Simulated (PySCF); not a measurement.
**CH$_{6}$OSi: geometry relaxation**

- system: CH$_{6}$OSi
- method: RKS PBE0-D4/def2-TZVP, density fitting (PySCF 2.14.0)

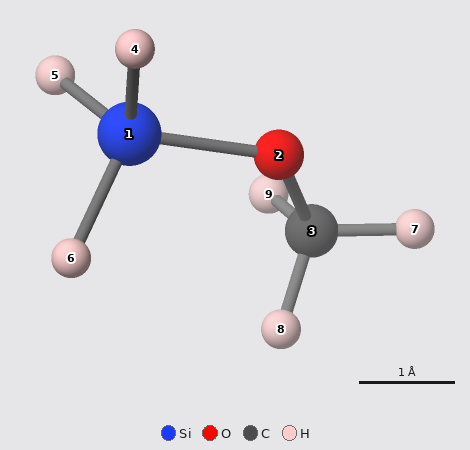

Figure 1. The structure as given in the input (ball-and-stick view, seen at a tilt; atoms are numbered from 1 in the order of the input). Bond lengths as drawn: C–H 1.09 Å, C–O 1.42 Å, H–Si 1.48 to 1.49 Å and O–Si 1.66 Å.

Input
```python
import json, numpy as np
from pyscf import gto, scf, dft, mp, cc
EV, BOHR = 27.211386245988, 0.529177210903
mol = gto.M(atom="""
Si -1.075272 -0.544014 0.948327
O 0.132028 0.154122 0.053442
C 0.610688 -0.425228 -1.148093
H -1.291186 0.357318 2.099961
H -2.307184 -0.671030 0.125153
H -0.655626 -1.898496 1.395070
H 1.391822 0.222730 -1.546928
H 1.034543 -1.416909 -0.961741
H -0.190877 -0.509677 -1.888415
""", basis="def2-tzvp", charge=0, spin=0, max_memory=8670, verbose=0)
def mean_field(mol, dm=None):
    mf = dft.RKS(mol, xc="pbe0").density_fit()
    mf.conv_tol = 1e-9; mf.grids.level = 4
    mf.kernel(dm0=dm)
    if not mf.converged: mf = mf.newton().run(mf.mo_coeff, mf.mo_occ)
    assert mf.converged
    return mf
def d4(mol):
    from pyscf.dispersion.dftd4 import DFTD4Dispersion
    real = gto.M(atom=[(mol.atom_pure_symbol(i), mol.atom_coord(i)) for i in range(9)], unit='B', charge=mol.charge, spin=None, basis='def2-svp', verbose=0)
    r = DFTD4Dispersion(real, xc="pbe0", atm=True).get_dispersion(grad=True); return r["energy"], r["gradient"]
def energy_and_gradient(mol, dm=None):
    mf = mean_field(mol, dm); e, g = d4(mol)
    return mf, (mf.e_tot + e) * EV, (mf.nuc_grad_method().kernel()[:9] + g) * EV / BOHR
out = {}
# rational-function steps on a BFGS-updated Hessian; the first Hessian (eV/A^2) comes from GFN2-xTB
H = np.load("h0.npy"); x = mol.atom_coords(unit="A").ravel(); dm = old = None; trust = 0.2; steps = []
for it in range(90):
    mol.set_geom_(x.reshape(-1, 3), unit="A"); mf, e, g = energy_and_gradient(mol, dm); g = g.ravel(); dm = mf.make_rdm1()
    print(f"relax step {it + 1}: E = {e:.6f} eV, largest force component {abs(g).max():.4f} eV/A", flush=True); steps.append([e, x.reshape(-1, 3).tolist(), (-g).reshape(-1, 3).tolist()])
    if abs(g).max() < 0.008: out['converged'] = True; break
    if old is not None:
        s, z = x - old[0], g - old[1]
        if s @ z > 1e-8: H = H + np.outer(z, z) / (s @ z) - np.outer(H @ s, H @ s) / (s @ H @ s)
        trust = max(0.03, trust / 2) if e > old[2] + 1e-4 else min(0.35, trust * 1.3)
    w, V = np.linalg.eigh(H); w = np.maximum(abs(w), 0.08); f = V.T @ g; M = np.diag(np.append(w, 0.0)); M[-1, :-1] = M[:-1, -1] = f
    dx = V @ (-f / (w - np.linalg.eigvalsh(M)[0])); big = np.linalg.norm(dx.reshape(-1, 3), axis=1).max(); dx *= min(1, trust / big)
    old = (x, g, e); x = x + dx
out.update(energy=e, forces=steps[-1][2], positions=steps[-1][1], steps=steps)
out['s2'] = mf.spin_square()[0]; out['nelec'] = mol.nelec
print(f"Total energy {out['energy']:.6f} eV, <S^2> {out['s2']:.4f}")
json.dump(out, open("out.json", "w"), default=float)
```

Run on 4 threads of Arm Neoverse V1, 23 GiB of memory available, shared host.

Launched with:
```bash
OMP_NUM_THREADS=4 python run.py
```

The program's output
```
relax step 1: E = -11054.644399 eV, largest force component 0.4703 eV/A
relax step 2: E = -11054.651369 eV, largest force component 0.1559 eV/A
relax step 3: E = -11054.652160 eV, largest force component 0.0059 eV/A
```

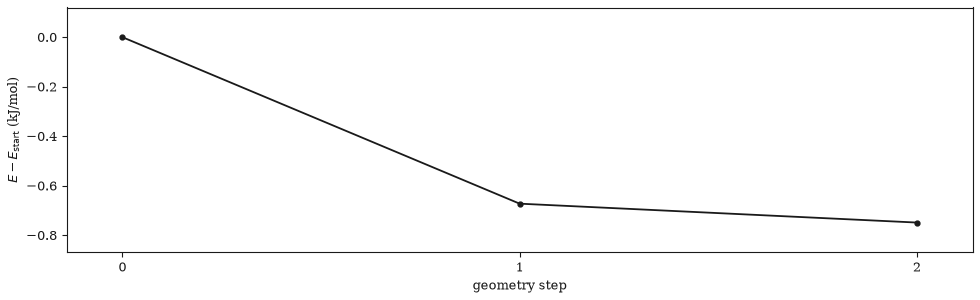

Figure 2. Progress of the relaxation, step by step (the first geometry is step 0 here and step 1 in the log).

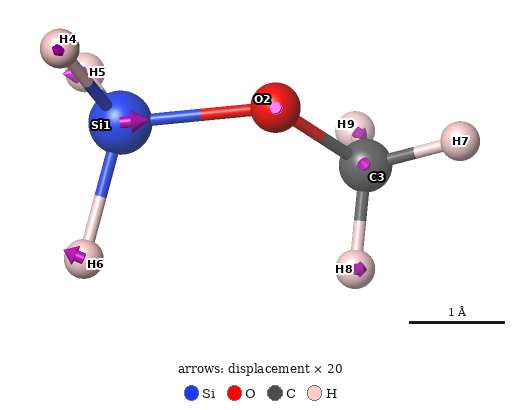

Figure 3. The starting structure with the displacements as pink arrows, magnified 20 times (ball-and-stick view, seen at a tilt). The two geometries are laid on each other by the best rigid fit. Si1 moves most after the best rigid fit: 0.015 Å. Largest moves by element: Si 0.015 Å, H 0.013 Å, C 0.006 Å, O 0.004 Å. Distances before and after: Si1–O2 1.657 → 1.642 Å, O2–C3 1.417 → 1.408 Å. After 2 geometry steps the energy has fallen by 0.75 kJ/mol. Largest force component: 0.47 eV/Å at the start, 0.0059 eV/Å at the end. (Atoms are counted from 1 in the order of the input.)

```
Total energy -11054.652160 eV, <S^2> 0.0000
```

Trajectory as extended XYZ (Å, eV, eV/Å), 3 frames, from step=1 to step=3
```
9
Properties=species:S:1:pos:R:3:forces:R:3 step=1 energy=-11054.64440
Si   -1.0753   -0.5440    0.9483    0.4703   0.2523  -0.3732
O     0.1320    0.1541    0.0534   -0.1787  -0.2014   0.0228
C     0.6107   -0.4252   -1.1481   -0.1506   0.1505   0.3576
H    -1.2912    0.3573    2.1000   -0.0465  -0.0167   0.0470
H    -2.3072   -0.6710    0.1252   -0.0773  -0.0331   0.0288
H    -0.6556   -1.8985    1.3951   -0.0495  -0.0597   0.0538
H     1.3918    0.2227   -1.5469    0.0088  -0.0047  -0.0153
H     1.0345   -1.4169   -0.9617    0.0242  -0.0518  -0.0537
H    -0.1909   -0.5097   -1.8884   -0.0003  -0.0354  -0.0681
9
Properties=species:S:1:pos:R:3:forces:R:3 step=2 energy=-11054.65137
Si   -1.0598   -0.5358    0.9360   -0.1559  -0.0777   0.1291
O     0.1326    0.1525    0.0492    0.0585   0.0385  -0.0388
C     0.6103   -0.4213   -1.1431    0.0464  -0.0255  -0.0877
H    -1.2919    0.3522    2.0987    0.0139   0.0037  -0.0148
H    -2.3141   -0.6764    0.1409    0.0303   0.0169  -0.0130
H    -0.6720   -1.8984    1.4034    0.0237   0.0228  -0.0201
H     1.3925    0.2251   -1.5458   -0.0132  -0.0091   0.0090
H     1.0391   -1.4162   -0.9702   -0.0090   0.0202   0.0128
H    -0.1835   -0.5126   -1.8949    0.0057   0.0101   0.0232
9
Properties=species:S:1:pos:R:3:forces:R:3 step=3 energy=-11054.65216
Si   -1.0632   -0.5375    0.9391    0.0059   0.0036  -0.0045
O     0.1321    0.1521    0.0489   -0.0052  -0.0008   0.0047
C     0.6105   -0.4225   -1.1444    0.0002  -0.0016  -0.0023
H    -1.2914    0.3529    2.0998    0.0012   0.0004  -0.0006
H    -2.3116   -0.6729    0.1364   -0.0015  -0.0014   0.0007
H    -0.6651   -1.8976    1.4003   -0.0013  -0.0017   0.0003
H     1.3925    0.2238   -1.5460    0.0002  -0.0002  -0.0001
H     1.0382   -1.4167   -0.9687   -0.0003   0.0012   0.0003
H    -0.1843   -0.5127   -1.8943    0.0013   0.0004   0.0011
```

Results in brief

```tsv
quantity	value
outcome	converged
total energy	−11054.6522 eV
largest force (length of the vector) at the end	0.008 eV/Å
wall time	20 s (CPU time 69 s)
peak memory	1.3 GiB
```
